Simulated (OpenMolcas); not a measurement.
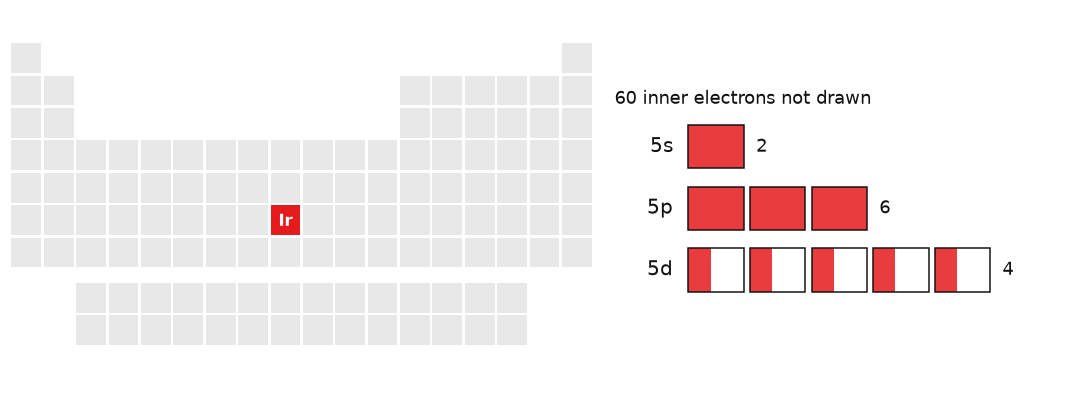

Fig. 1: Left, the place of iridium in the periodic table; right, the outer shells of the leading configuration of the lowest level: a box for each of the 2l + 1 orbitals, shaded by the share of the shell that is filled, with the electron count at the right.

**Run report: Ir⁵⁺ complex, multiconfigurational calculation (part 1 of 2)**

- system: Ir⁵⁺ with 6 ligands (H2O; octahedron, 1.93 Å), with no charges around it.
- method: state-averaged CASSCF, active space 4 electrons in the shell 5d, basis ANO-RCC-VTZP on the metal and ANO-RCC-VDZP on the ligands, DKH2 scalar Hamiltonian, spin-orbit coupling by RASSI with atomic mean-field integrals (OpenMolcas)

Input:
```
&GATEWAY
Coord
19

Ir 0.0 0.0 0.0
O 1.930000 0.000000 0.000000
H 2.506978 0.779741 0.000000
H 2.506978 -0.779741 0.000000
O 0.000000 1.930000 0.000000
H 0.000000 2.506978 0.779741
H 0.000000 2.506978 -0.779741
O -1.930000 0.000000 0.000000
H -2.506978 0.779741 0.000000
H -2.506978 -0.779741 0.000000
O 0.000000 -1.930000 0.000000
H 0.000000 -2.506978 0.779741
H 0.000000 -2.506978 -0.779741
O 0.000000 0.000000 1.930000
H 0.779741 0.000000 2.506978
H -0.779741 0.000000 2.506978
O 0.000000 0.000000 -1.930000
H 0.779741 0.000000 -2.506978
H -0.779741 0.000000 -2.506978
Basis=Ir.ANO-RCC-VTZP,H.ANO-RCC-VDZP,O.ANO-RCC-VDZP
Group=XYZ
NoMove
AngMom=0.0 0.0 0.0
AMFI
RICD
&SEWARD
&RASSCF
FileOrb=start.orb
Symmetry=1
Spin=5
nActEl=4 0 0
Inactive=30 34
Ras2=5 0
CIRoot=5 5 1
SDav=5
CIMx=300
Iter=150 100
PrWF=0.3
OrbListing=Nothing
MaxOrb=1
LevShft=1.0
>>> COPY $Project.JobIph JOB001
&RASSCF
FileOrb=start.orb
Symmetry=1
Spin=3
nActEl=4 0 0
Inactive=30 34
Ras2=5 0
CIRoot=45 45 1
SDav=45
CIMx=300
Iter=150 100
PrWF=0.3
OrbListing=Nothing
MaxOrb=0
LevShft=1.0
>>> COPY $Project.JobIph JOB002
&RASSCF
FileOrb=start.orb
Symmetry=1
Spin=1
nActEl=4 0 0
Inactive=30 34
Ras2=5 0
CIRoot=50 50 1
SDav=50
CIMx=300
Iter=150 100
PrWF=0.3
OrbListing=Nothing
MaxOrb=0
LevShft=1.0
>>> COPY $Project.JobIph JOB003
&RASSI
NrOfJobIphs=3 5 45 50
1 2 3 4 5
1 2 3 4 5 6 7 8 9 10 11 12 13 14 15 16 17 18 19 20 21 22 23 24 25 26 27
28 29 30 31 32 33 34 35 36 37 38 39 40 41 42 43 44 45
1 2 3 4 5 6 7 8 9 10 11 12 13 14 15 16 17 18 19 20 21 22 23 24 25 26 27
28 29 30 31 32 33 34 35 36 37 38 39 40 41 42 43 44 45 46 47 48 49 50
IphNames
JOB001
JOB002
JOB003
EJob
SpinOrbit
DIPRint=1.0
SOCoupling=1000.0
Subsets=2
Property=9
'ANGMOM' 1 'ANGMOM' 2 'ANGMOM' 3 'MLTPL  1' 1 'MLTPL  1' 2 'MLTPL  1' 3
'AMFI' 1 'AMFI' 2 'AMFI' 3
SOProperty=3
'ANGMOM' 1 'ANGMOM' 2 'ANGMOM' 3
```

The file start.orb holds starting orbitals from an earlier step. A driver script formed the levels outside the program, from RASSI's spin-orbit matrix and the active-space energies, averaged over the components of each term or state.

Command:
```bash
OMP_NUM_THREADS=1 MOLCAS_MEM=2457 MOLCAS_PROJECT=a pymolcas a.inp > a.log  # once for each step of the input, in one work folder
```

The program's output (extracts):
```
--- SEWARD ---
Basis set label: IR.ANO-RCC...8S7P5D3F1G.

      Electronic valence basis set:
      ------------------
      Associated Effective Charge  77.000000 au
      Associated Actual Charge     77.000000 au
      Nuclear Model: Point charge

      Shell  nPrim  nBasis  Cartesian Spherical Contaminant
         s      24       8        X
         p      21       7        X
         d      15       5                 X
         f      11       3                 X
         g       4       1                 X
                  Relativistic Douglas-Kroll-Hess integrals:
                    - DKH order of Hamiltonian: 2
                    - DKH order of Properties : 0
                  Atomic mean-field integrals
--- RASSCF ---
Wave function specifications:
      -----------------------------

      Number of closed shell electrons         128
      Number of electrons in active shells       4
      Max number of holes in RAS1 space          0
      Max nr of electrons in RAS3 space          0
      Number of inactive orbitals               64
      Number of active orbitals                  5
      Number of secondary orbitals             159
      Spin quantum number                      2.0
      State symmetry                             1
Orbital specifications:
      -----------------------

      Symmetry species                           1   2
                                                ag  au
      Frozen orbitals                            0   0
      Inactive orbitals                         30  34
      Active orbitals                            5   0
      RAS1 orbitals                              0   0
      RAS2 orbitals                              5   0
      RAS3 orbitals                              0   0
      Secondary orbitals                        79  80
      Deleted orbitals                           0   0
      Number of basis functions                114 114
      Number of CSFs                             5
      Number of root(s) required                 5
      Iter CI   SX   CI       RASSCF       Energy    max ROT     max BLB   max BLB  Level Ln srch  Step   QN
          iter iter root      energy       change     param      element    value   shift minimum  type update
 Nr of preliminary CI iterations:   1
      Total energies have been shifted. Add               -18000.00 au
        1   1   11    0  -262.68317701    0.00E+00   1.39E-01*  26  33 1  3.27E-01*  1.33   0.00    SX    NO
        2   1   13    0  -263.62437890   -9.41E-01* -1.37E-01*  26  33 1  2.62E-01*  1.05   0.00    SX    NO
        3   1   13    0  -263.93577969   -3.11E-01*  8.66E-02   27  35 1 -1.54E-01*  0.86   0.00    SX    NO
        4   1   13    0  -264.02506696   -8.93E-02* -4.30E-02   27  35 1 -6.83E-02*  0.76   0.00    SX    NO
        5   1   13    0  -264.05465218   -2.96E-02* -4.56E-02   28  32 1 -3.85E-02*  0.73   2.36    LS   YES
        6   1   13    0  -264.06890700   -1.43E-02* -3.14E-02   11  46 2 -2.49E-02*  0.70   1.28    QN   YES
        7   1   13    0  -264.07445355   -5.55E-03* -2.85E-02   27  35 1  1.61E-02*  0.69   1.48    QN   YES
        8   1   12    0  -264.07729443   -2.84E-03* -2.24E-02   27  35 1  1.31E-02*  0.69   1.54    QN   YES
        9   1   11    0  -264.07863213   -1.34E-03*  1.27E-02   27  35 1  9.57E-03*  0.68   1.55    QN   YES
       10   1   11    0  -264.07915875   -5.27E-04* -4.92E-03   22  51 1 -3.16E-03*  0.68   1.35    QN   YES
       11   1   10    0  -264.07925759   -9.88E-05* -9.05E-04   22  64 1  1.02E-03*  0.68   1.24    QN   YES
       12   1    9    0  -264.07926833   -1.07E-05*  2.33E-04   27  56 1 -2.45E-04*  0.68   1.18    QN   YES
       13   1    8    0  -264.07926923   -8.92E-07* -1.20E-04   29  54 2  1.12E-04*  0.68   1.26    QN   YES
       14   1    7    0  -264.07926937   -1.40E-07* -5.82E-05   22  51 1  5.54E-05   0.68   1.34    QN   YES
       15   1    7    0  -264.07926939   -2.70E-08*  1.72E-05   22  51 1  1.94E-05   0.68   1.26    QN   YES
       16   1    5    0  -264.07926940   -3.33E-09   5.06E-06   27  56 1  5.81E-06   0.68   1.27    QN   YES
      Convergence after 16 iterations
       17   1    5    0  -264.07926940   -4.80E-10   5.06E-06   22  45 1 -2.15E-06   0.68   1.27    QN   YES
      Natural orbitals and occupation numbers for root  1
      sym 1:   1.000000   1.000000   0.000000   1.000000   1.000000
      Natural orbitals and occupation numbers for root  2
      sym 1:   1.000000   1.000000   1.000000   1.000000   0.000000
      Natural orbitals and occupation numbers for root  3
      sym 1:   1.000000   1.000000   0.000000   1.000000   1.000000
::    RASSCF root number  1 Total energy: -18264.19080934
::    RASSCF root number  2 Total energy: -18264.19080934
::    RASSCF root number  3 Total energy: -18264.00490944
::    RASSCF root number  4 Total energy: -18264.00490944
::    RASSCF root number  5 Total energy: -18264.00490944
--- RASSCF ---
Wave function specifications:
      -----------------------------

      Number of closed shell electrons         128
      Number of electrons in active shells       4
      Max number of holes in RAS1 space          0
      Max nr of electrons in RAS3 space          0
      Number of inactive orbitals               64
      Number of active orbitals                  5
      Number of secondary orbitals             159
      Spin quantum number                      1.0
      State symmetry                             1
Orbital specifications:
      -----------------------

      Symmetry species                           1   2
                                                ag  au
      Frozen orbitals                            0   0
      Inactive orbitals                         30  34
      Active orbitals                            5   0
      RAS1 orbitals                              0   0
      RAS2 orbitals                              5   0
      RAS3 orbitals                              0   0
      Secondary orbitals                        79  80
      Deleted orbitals                           0   0
      Number of basis functions                114 114
      Number of CSFs                            45
      Number of root(s) required                45
      Iter CI   SX   CI       RASSCF       Energy    max ROT     max BLB   max BLB  Level Ln srch  Step   QN
          iter iter root      energy       change     param      element    value   shift minimum  type update
 Nr of preliminary CI iterations:   1
      Total energies have been shifted. Add               -18000.00 au
        1   1   11    0  -263.99005378    0.00E+00  -5.61E-03   22  35 1 -8.19E-03*  0.67   0.00    SX    NO
        2   1   12    0  -263.99097481   -9.21E-04* -3.36E-03   31  46 1 -4.79E-03*  0.66   0.00    SX    NO
        3   1   11    0  -263.99125426   -2.79E-04* -2.61E-03   28  31 1 -3.13E-03*  0.66   0.00    SX    NO
        4   1   11    0  -263.99135749   -1.03E-04* -1.83E-03   28  31 1 -2.19E-03*  0.66   0.00    SX    NO
        5   1   10    0  -263.99140175   -4.43E-05* -2.71E-03   28  31 1 -1.75E-03*  0.66   2.50    LS   YES
        6   1    9    0  -263.99143541   -3.37E-05* -2.13E-03   28  31 1 -1.10E-03*  0.66   1.38    QN   YES
        7   1    9    0  -263.99144506   -9.64E-06*  1.17E-03   22  35 1  7.95E-04*  0.66   1.17    QN   YES
        8   1    9    0  -263.99144950   -4.45E-06*  6.21E-04   22  35 1  4.14E-04*  0.66   1.50    QN   YES
        9   1    8    0  -263.99145139   -1.89E-06* -1.23E-04   25  31 1 -9.92E-05   0.66   1.17    QN   YES
       10   1    7    0  -263.99145151   -1.26E-07* -4.48E-05   24  45 1  3.51E-05   0.66   1.24    QN   YES
       11   1    6    0  -263.99145153   -1.76E-08* -1.91E-05   22  35 1 -1.54E-05   0.66   1.43    QN   YES
       12   1    5    0  -263.99145153   -4.02E-09  -6.66E-06   22  35 1 -6.16E-06   0.66   1.24    QN   YES
      Convergence after 12 iterations
       13   1    5    0  -263.99145154   -4.73E-10  -6.66E-06   24  51 1  2.26E-06   0.66   1.24    QN   YES
      Natural orbitals and occupation numbers for root  1
      sym 1:   1.000096   0.999904   0.002741   1.992476   0.004783
      Natural orbitals and occupation numbers for root  2
      sym 1:   1.992482   1.000098   0.004779   0.999903   0.002738
      Natural orbitals and occupation numbers for root  3
      sym 1:   0.999894   1.992478   0.002739   1.000107   0.004783
::    RASSCF root number  1 Total energy: -18264.30560556
::    RASSCF root number  2 Total energy: -18264.30560556
::    RASSCF root number  3 Total energy: -18264.30560556
::    RASSCF root number  4 Total energy: -18264.13355335
::    RASSCF root number  5 Total energy: -18264.13355335
::    RASSCF root number  6 Total energy: -18264.12448107
::    RASSCF root number  7 Total energy: -18264.12303889
::    RASSCF root number  8 Total energy: -18264.12303889
::    RASSCF root number  9 Total energy: -18264.12303889
::    RASSCF root number 10 Total energy: -18264.12013213
::    RASSCF root number 11 Total energy: -18264.12013213
::    RASSCF root number 12 Total energy: -18264.12013213
::    RASSCF root number 13 Total energy: -18264.11835004
::    RASSCF root number 14 Total energy: -18264.11334057
::    RASSCF root number 15 Total energy: -18264.11334057
::    RASSCF root number 16 Total energy: -18264.05717775
::    RASSCF root number 17 Total energy: -18264.05717775
::    RASSCF root number 18 Total energy: -18264.05717775
::    RASSCF root number 19 Total energy: -18264.05558027
::    RASSCF root number 20 Total energy: -18264.05558027
::    RASSCF root number 21 Total energy: -18264.05558027
::    RASSCF root number 22 Total energy: -18263.94609627
::    RASSCF root number 23 Total energy: -18263.94609627
::    RASSCF root number 24 Total energy: -18263.94609627
::    RASSCF root number 25 Total energy: -18263.94322018
::    RASSCF root number 26 Total energy: -18263.94322018
::    RASSCF root number 27 Total energy: -18263.94322018
::    RASSCF root number 28 Total energy: -18263.92846552
::    RASSCF root number 29 Total energy: -18263.92846552
::    RASSCF root number 30 Total energy: -18263.92846552
--- RASSCF ---
Wave function specifications:
      -----------------------------

      Number of closed shell electrons         128
      Number of electrons in active shells       4
      Max number of holes in RAS1 space          0
      Max nr of electrons in RAS3 space          0
      Number of inactive orbitals               64
      Number of active orbitals                  5
      Number of secondary orbitals             159
      Spin quantum number                      0.0
      State symmetry                             1
Orbital specifications:
      -----------------------

      Symmetry species                           1   2
                                                ag  au
      Frozen orbitals                            0   0
      Inactive orbitals                         30  34
      Active orbitals                            5   0
      RAS1 orbitals                              0   0
      RAS2 orbitals                              5   0
      RAS3 orbitals                              0   0
      Secondary orbitals                        79  80
      Deleted orbitals                           0   0
      Number of basis functions                114 114
      Number of CSFs                            50
      Number of root(s) required                50
      Iter CI   SX   CI       RASSCF       Energy    max ROT     max BLB   max BLB  Level Ln srch  Step   QN
          iter iter root      energy       change     param      element    value   shift minimum  type update
 Nr of preliminary CI iterations:   1
      Total energies have been shifted. Add               -18000.00 au
        1   1   11    0  -263.94820666    0.00E+00  -3.20E-03   22  35 1 -4.98E-03*  0.65   0.00    SX    NO
        2   1   11    0  -263.94842028   -2.14E-04* -1.27E-03   22  35 1 -1.78E-03*  0.65   0.00    SX    NO
        3   1   10    0  -263.94848036   -6.01E-05* -8.53E-04   22  35 1 -1.03E-03*  0.65   0.00    SX    NO
        4   1   10    0  -263.94850071   -2.03E-05* -5.60E-04   28  31 1 -6.69E-04*  0.65   0.00    SX    NO
        5   1    9    0  -263.94850864   -7.93E-06* -8.35E-04   28  31 1 -5.38E-04*  0.65   2.50    LS   YES
        6   1    9    0  -263.94851387   -5.23E-06* -5.14E-04   13  46 2 -3.66E-04*  0.65   1.16    QN   YES
        7   1    8    0  -263.94851505   -1.18E-06*  2.66E-04   22  35 1  3.89E-04*  0.64   1.01    QN   YES
        8   1    8    0  -263.94851571   -6.59E-07*  2.46E-04   22  35 1  2.16E-04*  0.64   1.93    LS   YES
        9   1    8    0  -263.94851591   -1.96E-07*  8.98E-05   22  52 2 -8.51E-05   0.64   0.99    QN   YES
       10   1    7    0  -263.94851600   -9.58E-08* -3.09E-05   25  31 1 -2.39E-05   0.64   1.24    QN   YES
       11   1    6    0  -263.94851602   -1.34E-08* -1.61E-05   25  31 1 -1.08E-05   0.64   1.42    QN   YES
       12   1    5    0  -263.94851602   -3.47E-09   6.42E-06   22  35 1 -7.10E-06   0.64   1.23    QN   YES
      Convergence after 12 iterations
       13   1    5    0  -263.94851602   -4.55E-10   6.42E-06   22  35 1 -2.32E-06   0.64   1.23    QN   YES
      Natural orbitals and occupation numbers for root  1
      sym 1:   1.001471   0.998490   0.015310   1.981858   0.002871
      Natural orbitals and occupation numbers for root  2
      sym 1:   1.982903   0.995360   0.014425   1.004689   0.002623
      Natural orbitals and occupation numbers for root  3
      sym 1:   0.969833   1.982025   0.002712   1.031129   0.014300
::    RASSCF root number  1 Total energy: -18264.27307956
::    RASSCF root number  2 Total energy: -18264.27307956
::    RASSCF root number  3 Total energy: -18264.27307956
::    RASSCF root number  4 Total energy: -18264.25479686
::    RASSCF root number  5 Total energy: -18264.25479686
::    RASSCF root number  6 Total energy: -18264.21481962
::    RASSCF root number  7 Total energy: -18264.10409400
::    RASSCF root number  8 Total energy: -18264.09572879
::    RASSCF root number  9 Total energy: -18264.09572879
::    RASSCF root number 10 Total energy: -18264.09572879
::    RASSCF root number 11 Total energy: -18264.09114174
::    RASSCF root number 12 Total energy: -18264.09114174
::    RASSCF root number 13 Total energy: -18264.08748956
::    RASSCF root number 14 Total energy: -18264.08748956
::    RASSCF root number 15 Total energy: -18264.08748956
::    RASSCF root number 16 Total energy: -18264.06871994
::    RASSCF root number 17 Total energy: -18264.02792598
::    RASSCF root number 18 Total energy: -18264.02792598
::    RASSCF root number 19 Total energy: -18264.02792598
::    RASSCF root number 20 Total energy: -18264.02043164
::    RASSCF root number 21 Total energy: -18264.02043164
::    RASSCF root number 22 Total energy: -18264.02043164
::    RASSCF root number 23 Total energy: -18263.92116987
::    RASSCF root number 24 Total energy: -18263.92116987
::    RASSCF root number 25 Total energy: -18263.92116987
::    RASSCF root number 26 Total energy: -18263.90827325
::    RASSCF root number 27 Total energy: -18263.90827325
::    RASSCF root number 28 Total energy: -18263.90450138
::    RASSCF root number 29 Total energy: -18263.89659366
::    RASSCF root number 30 Total energy: -18263.89659365
```

(Continued in part 2.) Outcome of the run: converged.

The OpenMolcas run behind this (19 atoms in its input) took 2.1 min on one thread of Arm Neoverse V2. The host was shared, so the time is rough.
